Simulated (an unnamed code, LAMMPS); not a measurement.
The Lowdin charge (valence less population) computed for amorphous cis-polybutadiene (as short chains C26H42) at 500 K.

Method: Kohn-Sham DFT, PBE+D3(BJ), PAW (set soft_2), plane waves (unnamed code). Run with cutoff 420 eV, 1×1×1 k-mesh, fixed occupations, threads 8, repeats 1×1×1. One k-point samples the zone, so gaps and level spacings can miss the band edges. The program's warnings: xc potential rough in thin density.

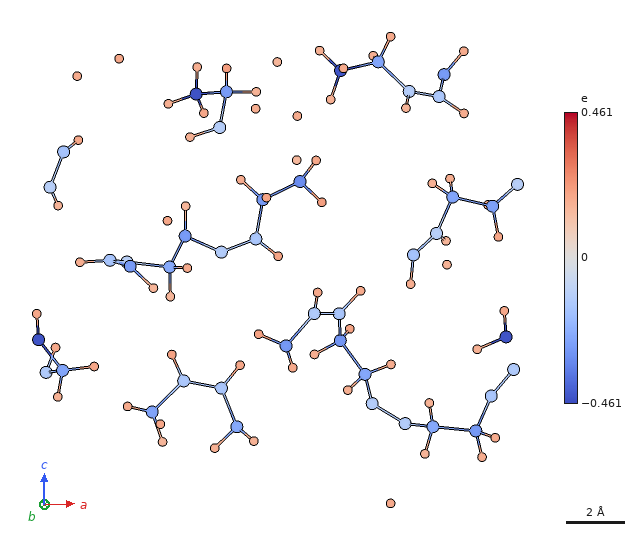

Atoms coloured by Lowdin charge (valence less population). Drawn is a slice 4 Å thick, seen along the normal of the ac plane. Bonds to atoms that aren't drawn are left out.

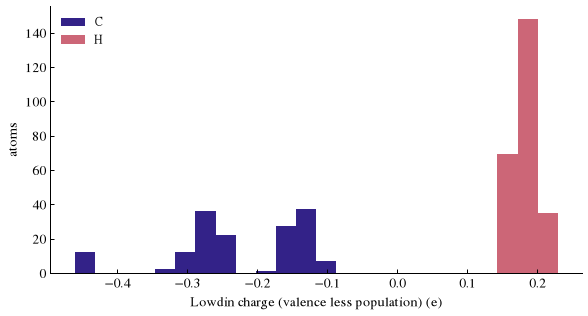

Lowdin charge (valence less population) as a stacked histogram.

Read off the main features.

Of the Lowdin charge (valence less population) by atom, the largest in size is -0.461 e, on C341; means by element: C -0.224, H 0.182. Electrons move towards the most electronegative element, C, which turns negative.

These charges lack the spilled electrons, 0.027 e an atom on average. Lowdin charge (valence less population) by element, in e:

```tsv
element	atoms	mean	spread (r.m.s.)	least	largest
C	156	-0.224	0.092	-0.461	-0.106
H	252	0.182	0.016	0.149	0.229
```

The atoms farthest from the mean of their element:

```tsv
atom	x, y, z (Å)	Lowdin charge (valence less population) (e)
C341	2.41, 12.70, 8.99	-0.461
C26	8.76, 15.07, 5.60	-0.457
C205	5.62, 12.98, 11.12	-0.454
C230	15.98, 14.11, 1.91	-0.451
C137	4.44, 15.33, 3.17	-0.447
C69	5.37, 8.34, 14.18	-0.444
C1	16.10, 6.91, 5.74	-0.442
C273	11.20, 15.21, 14.07	-0.442
```

Wall times in the study that this comes from, which may hold more runs than are used here (H21C13), on shared hosts:

| program | run | level | atoms | k-mesh | cutoff | hardware | runs | wall time |
| --- | --- | --- | --- | --- | --- | --- | --- | --- |
| unnamed code | SCF and DOS | PBE+D3(BJ) | 204 | 1×1×1 | 420 eV | 8 threads of Arm Neoverse V1 | 1 | 23 s |
| unnamed code | SCF | PBE+D3(BJ), medium-accuracy support functions | 204 | 1×1×1 | 420 eV | 8 threads of Arm Neoverse V1 | 1 | 48 s |
| unnamed code | SCF and DOS | PBE+D3(BJ) | 408 | 1×1×1 | 420 eV | 8 threads of Arm Neoverse V1 | 1 | 2.2 min |
| unnamed code | SCF | PBE+D3(BJ), medium-accuracy support functions | 408 | 1×1×1 | 420 eV | 8 threads of Arm Neoverse V1 | 2 | 1.9 to 4.2 min each |
| unnamed code | SCF | PBE+D3(BJ), medium-accuracy support functions | 612 | 1×1×1 | 420 eV | 8 threads of Arm Neoverse V1 | 2 | 3.3 to 9.6 min each |

[Logs are printed without paths, hosts, clocks, repeated set-up lines and the standing remarks that a program may print on its own settings, such as how far it seeks lower states.]

[Hosts, paths, dates, database ids (printed as entryN), source tags and the programs' standing remarks are cut or masked in the printed files.]
